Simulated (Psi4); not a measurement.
Field calculation, with input and output: CHNO

CHNO, computed with CEPA(1)/6-31G*, RHF, in an applied electric field (Psi4 1.11).

The geometry comes from this level: PBE0-D4/def2-TZVP.

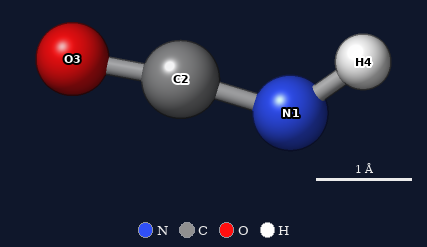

*The structure as given in the input (ball-and-stick view, seen at a tilt; atoms are numbered from 1 in the order of the input).*

Bond lengths as drawn: C–N 1.21 Å, C–O 1.16 Å and H–N 1.00 Å.

### Input (chno.py)
```python
import psi4

psi4.set_memory(1600000000)
psi4.set_num_threads(1)
psi4.core.set_output_file('psi4.out', False)

mol = psi4.geometry("""
N      0.505000    -0.390800    -0.422600
C     -0.462300     0.160800     0.046400
O     -1.461800     0.645200     0.383400
H      1.419000    -0.415200    -0.007200
units angstrom
symmetry c1
no_reorient
no_com
""")

psi4.set_options(dict(scf_type='df', perturb_h=True, perturb_with='dipole', perturb_dipole=[-0.0, -0.002, -0.0]))

e_tot, wfn = psi4.energy('cepa(1)/6-31G*', molecule=mol, return_wfn=True)
print('E =', round(e_tot, 9))
```

Machine: 1 thread of Intel Xeon (Granite Rapids), 64 GiB of memory available, shared host.

Launched with:
```bash
python chno.py
```

### What the program printed
```
=> Loading Basis Set <=

    Name: 6-31G*
    Role: ORBITAL
    Keyword: BASIS

         ---------------------------------------------------------
                                   SCF
                              RHF Reference
                        1 Threads,   1525 MiB Core
         ---------------------------------------------------------

  ==> Geometry <==

    Molecular point group: c1
    Full point group: C1

    Geometry (in Angstrom), charge = 0, multiplicity = 1:

       Center              X                  Y                   Z               Mass
    ------------   -----------------  -----------------  -----------------  -----------------
         N            0.505000000000    -0.390800000000    -0.422600000000    14.003074004430
         C           -0.462300000000     0.160800000000     0.046400000000    12.000000000000
         O           -1.461800000000     0.645200000000     0.383400000000    15.994914619570
         H            1.419000000000    -0.415200000000    -0.007200000000     1.007825032230

  Running in c1 symmetry.

  Rotational constants: A =     11.43004  B =      0.30635  C =      0.29835 [cm^-1]
  Rotational constants: A = 342664.03219  B =   9184.02213  C =   8944.29860 [MHz]
  Nuclear repulsion =   59.469347931261048

  Charge       = 0
  Multiplicity = 1
  Electrons    = 22
  Nalpha       = 11
  Nbeta        = 11

  ==> Algorithm <==

  SCF Algorithm Type is DF.
  DIIS enabled.
  MOM disabled.
  Fractional occupation disabled.
  Guess Type is SAD.
  Energy threshold   = 1.00e-08
  Density threshold  = 1.00e-08
  Integral threshold = 1.00e-12

  ==> Primary Basis <==

  Basis Set: 6-31G*
    Blend: 6-31G*
    Number of shells: 20
    Number of basis functions: 47
    Number of Cartesian functions: 47
    Spherical Harmonics?: false
    Max angular momentum: 2

   => Loading Basis Set <=

    Name: (6-31G* AUX)
    Role: JKFIT
    Keyword: DF_BASIS_SCF

  ==> Integral Setup <==

  DFHelper Memory: AOs need 0.005 GiB; user supplied 1.118 GiB.
  SCF_SUBTYPE=INCORE selected. In-core MEM_DF algorithm will be used.
  Using in-core AOs.

  ==> MemDFJK: Density-Fitted J/K Matrices <==

    J tasked:                   Yes
    K tasked:                   Yes
    wK tasked:                   No
    Memory [MiB]:              1144
    Algorithm:                 Core
    Schwarz Cutoff:           1E-12
    Mask sparsity (%):       0.0905
    Fitting Condition:        1E-10

   => Auxiliary Basis Set <=

  Basis Set: (6-31G* AUX)
    Blend: CC-PVDZ-JKFIT
    Number of shells: 81
    Number of basis functions: 268
    Number of Cartesian functions: 268
    Spherical Harmonics?: false
    Max angular momentum: 3

  Perturbing V by -0.002000 mu(y).
  Minimum eigenvalue in the overlap matrix is 1.9201134655E-03.
  Reciprocal condition number of the overlap matrix is 3.1626908040E-04.
    Using symmetric orthogonalization.

  ==> Pre-Iterations <==

  SCF Guess: Superposition of Atomic Densities via on-the-fly atomic UHF (no occupation information).

   -------------------------
    Irrep   Nso     Nmo
   -------------------------
     A         47      47
   -------------------------
    Total      47      47
   -------------------------

  ==> Iterations <==

                           Total Energy        Delta E     RMS |[F,P]|

   @DF-RHF iter SAD:  -167.01788058808333   -1.67018e+02   0.00000e+00
   @DF-RHF iter   1:  -167.68289338137117   -6.65013e-01   9.52580e-03 ADIIS/DIIS
   @DF-RHF iter   2:  -167.73071122260907   -4.78178e-02   6.02422e-03 ADIIS/DIIS
   @DF-RHF iter   3:  -167.75949530389872   -2.87841e-02   7.37066e-04 ADIIS/DIIS
   @DF-RHF iter   4:  -167.76013798839097   -6.42684e-04   2.75182e-04 ADIIS/DIIS
   @DF-RHF iter   5:  -167.76026266919391   -1.24681e-04   1.15850e-04 ADIIS/DIIS
   @DF-RHF iter   6:  -167.76029542904604   -3.27599e-05   4.49007e-05 DIIS
   @DF-RHF iter   7:  -167.76030629888072   -1.08698e-05   1.79290e-05 DIIS
   @DF-RHF iter   8:  -167.76030809426206   -1.79538e-06   5.81240e-06 DIIS
   @DF-RHF iter   9:  -167.76030827802720   -1.83765e-07   1.07505e-06 DIIS
   @DF-RHF iter  10:  -167.76030828219214   -4.16495e-09   2.61388e-07 DIIS
   @DF-RHF iter  11:  -167.76030828244177   -2.49628e-10   6.73717e-08 DIIS
   @DF-RHF iter  12:  -167.76030828245504   -1.32729e-11   1.42351e-08 DIIS
   @DF-RHF iter  13:  -167.76030828245510   -5.68434e-14   2.74345e-09 DIIS
  Energy and wave function converged.

  ==> Post-Iterations <==

    Orbital Energies [Eh]
    ---------------------

    Doubly Occupied:

       1A    -20.631083     2A    -15.596829     3A    -11.419288
       4A     -1.477883     5A     -1.263381     6A     -0.813214
       7A     -0.725549     8A     -0.654512     9A     -0.643608
      10A     -0.479144    11A     -0.447243

    Virtual:

      12A      0.171469    13A      0.234933    14A      0.243249
      15A      0.365762    16A      0.575896    17A      0.704509
      18A      0.710930    19A      0.798748    20A      0.871479
      21A      0.990237    22A      1.004535    23A      1.101062
      24A      1.143443    25A      1.282032    26A      1.312869
      27A      1.404496    28A      1.511593    29A      1.665359
      30A      1.687647    31A      1.687758    32A      1.820477
      33A      1.994453    34A      2.057209    35A      2.174626
      36A      2.319759    37A      2.330250    38A      2.432915
      39A      2.660737    40A      2.872902    41A      3.281419
      42A      3.294585    43A      3.363668    44A      3.507794
      45A      4.153972    46A      4.734929    47A      4.987323

    Final Occupation by Irrep:
              A
    DOCC [    11 ]
    NA   [    11 ]
    NB   [    11 ]

  @DF-RHF Final Energy:  -167.76030828245510

   => Energetics <=

    Nuclear Repulsion Energy =             59.4693479312610478
    One-Electron Energy =                -346.1558424427680620
    Two-Electron Energy =                 118.9261862290519218
    Total Energy =                       -167.7603082824550995

Computation Completed

Properties will be evaluated at   0.000000,   0.000000,   0.000000 [a0]

Properties computed using the SCF density matrix

 Multipole Moments:

 ------------------------------------------------------------------------------------
     Multipole            Electronic (a.u.)      Nuclear  (a.u.)        Total (a.u.)
 ------------------------------------------------------------------------------------

 L = 1.  Multiply by 2.5417464519 to convert [e a0] to [Debye]
 Dipole X            :         18.8612053          -17.9792323            0.8819730
 Dipole Y            :         -5.6581518            5.6230691           -0.0350828
 Dipole Z            :         -0.3671778            0.7184739            0.3512961
 Magnitude           :                                                    0.9500085

 ------------------------------------------------------------------------------------

	total time  =          1 seconds =       0.02 minutes
 MINTS: Wrapper to libmints.

   Calculation information:
      Number of threads:                 1
      Number of atoms:                   4
      Number of AO shells:              20
      Number of SO shells:              20
      Number of primitives:             49
      Number of atomic orbitals:        47
      Number of basis functions:        47

      Number of irreps:                  1
      Integral cutoff                 1.00e-12
      Number of functions per irrep: [  47 ]

 OEINTS: Overlap, kinetic, potential, dipole, and quadrupole integrals
         stored in file 35.

      Computing two-electron integrals...done
      Computed 616973 non-zero two-electron integrals.
        Stored in file 33.

        ==> Transform all two-electron integrals <==

	Presorting SO-basis two-electron integrals.
	Sorting File: SO Ints (nn|nn) nbuckets = 1
	Constructing frozen core operators
	Starting first half-transformation.
	Sorting half-transformed integrals.
	First half integral transformation complete.
	Starting second half-transformation.
	Two-electron integral transformation complete.

	total time  =          0 seconds =       0.00 minutes

        **********************************************************
        *                                                        *
        *                   CCSD Integral Sort                   *
        *                                                        *
        **********************************************************

        CC integral sort will use                     20.30 mb

        Number of (ab|cd) temporary files:                2
        Number of (ab|ci) temporary files:                3
        Starting temporary file number:                 270

        Initial sort........done.

        Sort (IJ|KL)........done.
        Sort (IJ|KA) 1/2....done.
        Sort (IJ|KA) 2/2....done.
        Sort (IA|JB)........done.
        Sort (IJ|AB)........done.
        Sort (IA|BC) 1/3....done.
        Sort (IA|BC) 2/3....done.
        Sort (IA|BC) 3/3....done.
        Sort (AB|CD) 1/2....done.
        Sort (AB|CD) 2/2....done.

	total time  =          0 seconds =       0.00 minutes

        *******************************************************
        *                                                     *
        *                       CEPA(1)                       *
        *        Coupled Electron Pair Approximation          *
        *                                                     *
        *                                                     *
        *******************************************************

  ==> Input parameters <==

        Freeze core orbitals?                  no
        Use frozen natural orbitals?           no
        r_convergence:                  1.000e-07
        e_convergence:                  1.000e-06
        Number of DIIS vectors:                 8
        Number of frozen core orbitals:         0
        Number of active occupied orbitals:    11
        Number of active virtual orbitals:     36
        Number of frozen virtual orbitals:      0

  ==> Memory <==

        available memory =                           1525.88 mb
        minimum memory requirements for QCISD =         3.62 mb
        (T) algorithm:                                  2.81 mb (low-memory)
        memory requirements for QCISD(T) =              2.81 mb

  ==> Define tiling <==

        v(ab,cd) diagrams will be evaluated in   1 blocks.
        v(ab,ci) diagrams will be evaluated in   1 blocks over ov2.
        v(ab,ci) diagrams will be evaluated in   1 blocks over ov.

  Allocate cpu memory (     7.54 mb).....done.
  Initialize cpu memory..................done.

  Begin CEPA(1) iterations

   Iter  DIIS          Energy       d(Energy)          |d(T)|     time
      0   0 1   -0.4701345370   -0.4701345370    0.3256249985        0
      1   1 1   -0.4552039476    0.0149305894    0.0781571069        0
      2   2 1   -0.4711028833   -0.0158989357    0.0336226794        0
      3   3 1   -0.4781362082   -0.0070333249    0.0149689407        0
      4   4 1   -0.4780567841    0.0000794241    0.0040124185        0
      5   5 1   -0.4780999899   -0.0000432058    0.0018535054        0
      6   6 1   -0.4781793846   -0.0000793946    0.0007349021        0
      7   7 1   -0.4781529522    0.0000264323    0.0003446175        0
      8   8 1   -0.4781500803    0.0000028719    0.0001501813        0
      9   8 2   -0.4781529333   -0.0000028530    0.0000614827        0
     10   8 3   -0.4781518638    0.0000010695    0.0000265337        1
     11   8 4   -0.4781527118   -0.0000008480    0.0000108752        0
     12   8 5   -0.4781530532   -0.0000003414    0.0000037556        0
     13   8 6   -0.4781532584   -0.0000002052    0.0000014633        0
     14   8 7   -0.4781533174   -0.0000000591    0.0000005741        0
     15   8 8   -0.4781533118    0.0000000056    0.0000002536        0
     16   8 1   -0.4781533102    0.0000000016    0.0000000995        0

  CEPA(1) iterations converged!

        OS SCS-MP2 correlation energy:          -0.409452282474
        SS SCS-MP2 correlation energy:          -0.042974767210
        SCS-MP2 correlation energy:             -0.452427049685
      * SCS-MP2 total energy:                 -168.212735332140

        OS MP2 correlation energy:              -0.341210235395
        SS MP2 correlation energy:              -0.128924301630
        MP2 correlation energy:                 -0.470134537026
      * MP2 total energy:                     -168.230442819481

        OS CEPA(1) correlation energy:          -0.367599511429
        SS CEPA(1) correlation energy:          -0.110553798771
        CEPA(1) correlation energy:             -0.478153310200
      * CEPA(1) total energy:                 -168.238461592655

  Total time for CEPA(1) iterations:       0.26 s (user)
                                        0.20 s (system)
                                           1 s (total)

  Time per iteration:                   0.02 s (user)
                                        0.01 s (system)
                                        0.06 s (total)

	total time  =          1 seconds =       0.02 minutes
```

### Standard output
```
E = -168.238461593
```

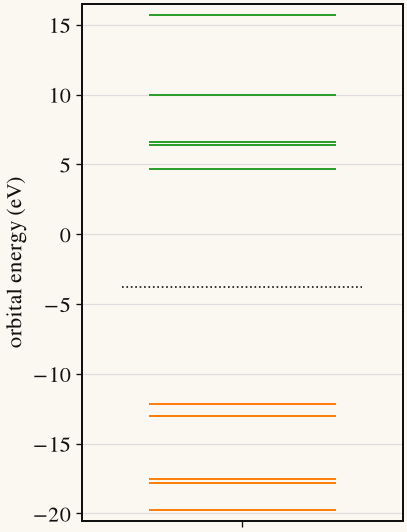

*Orbital energies near the frontier (SCF reference); the dotted line parts filled from empty levels, and levels within 0.02 eV of each other stand side by side.*

Highest filled −12.17 eV, lowest empty 4.67 eV, 16.84 eV apart.

### Summary

| quantity | value |
| --- | --- |
| outcome | converged |
| total energy | −168.238462 hartree |
| SCF energy | −167.760308 hartree |
| MP2 energy | −168.230443 hartree |
| correlation energy | −0.478153 hartree |
| basis functions | 47 |
| HOMO of the SCF reference | −12.17 eV |
| LUMO of the SCF reference | 4.67 eV |
| wall time | 2.3 s |
| peak memory | 0.22 GiB |
